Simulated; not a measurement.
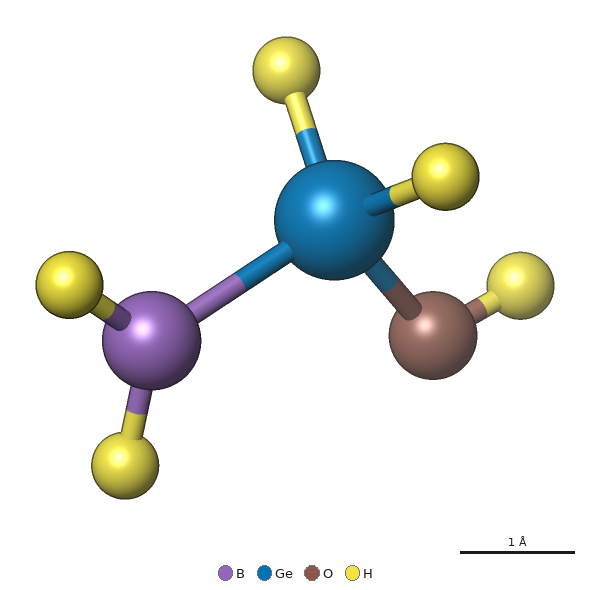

Starting geometry of the run.

Input:

```yaml
crystal:
  periodic: [false, false, false]
  atoms:
    - {symbol: B, position_ang: [-1.134121, 0.674947, -0.808128]}
    - {symbol: Ge, position_ang: [0.537483, 0.067198, 0.210213]}
    - {symbol: O, position_ang: [0.278784, -1.621944, 0.747033]}
    - {symbol: H, position_ang: [-2.065375, -0.053110, -0.965532]}
    - {symbol: H, position_ang: [-1.180121, 1.781537, -1.255947]}
    - {symbol: H, position_ang: [0.818140, 0.946309, 1.454034]}
    - {symbol: H, position_ang: [1.809630, 0.119031, -0.671781]}
    - {symbol: H, position_ang: [1.027781, -1.970968, 1.234208]}
basis:
  gaussian: {orbitals: def2-SVP}
hamiltonian: {xc: {name: PBE}, dispersion: d3bj}
md: {timestep: 1 fs, n_steps: 50, ensemble: nve, temperature: 700, initial_velocities: maxwell_boltzmann, seed: 366}
```

Command:

```sh
dft run in.yaml --threads 2 --pin off --events-out ev --progress --plain --max-ram 4352MiB
```

Result (its end):

```
mean field -59300.23415381 eV, -2179.2434100100 hartree, gradient 2.5e-5 eV, S^2 0.000000; 1 other end points of the search recorded, 0 dependent functions left out
the calculation of the forces begins
reference -59300.23419017 eV, -2179.2434113462 hartree; 25, 25 occupied and 60, 60 virtual orbitals, 938 factors
md step    50: t =    50.00 fs  T =   278.6 K  F+E_penalty+E_count = -59300.35032106 eV  E_kin = 0.216038 eV  conserved = -59300.13428336 eV  (26 SCF iters, 3 dispersion substeps)
Total energy: -59300.35035742 eV, -2179.2476804140 hartree
Atom 0 at    -1.220753     0.649085    -0.792728 Å, force     1.256571     0.926842    -0.320532 eV/Å
Atom 1 at     0.560559     0.068333     0.213172 Å, force    -0.832053     0.724176    -0.432319 eV/Å
Atom 2 at     0.214017    -1.605461     0.762046 Å, force     2.916829    -1.646331     1.451107 eV/Å
Atom 3 at    -1.613590    -0.117268    -1.615230 Å, force    -0.519857    -0.573057    -0.117857 eV/Å
Atom 4 at    -1.609919     1.821586    -0.916349 Å, force     0.035992    -0.521187     0.443206 eV/Å
Atom 5 at     1.026475     1.026642     1.339824 Å, force    -0.001552    -0.039773     0.314778 eV/Å
Atom 6 at     1.769619     0.029697    -0.769093 Å, force     0.007519     0.025024    -0.248461 eV/Å
Atom 7 at     1.131786    -2.003924     1.139215 Å, force    -2.863448     1.104307    -1.089922 eV/Å
Dipole moment:     0.179179     0.056874     0.036786 e Å
```

Self-consistency was reached.

Time and hardware: the run behind this (8 atoms in its input) needed 56 s (wall time) on 2 threads of Arm Neoverse V1. The host was shared, and the program was a development build.
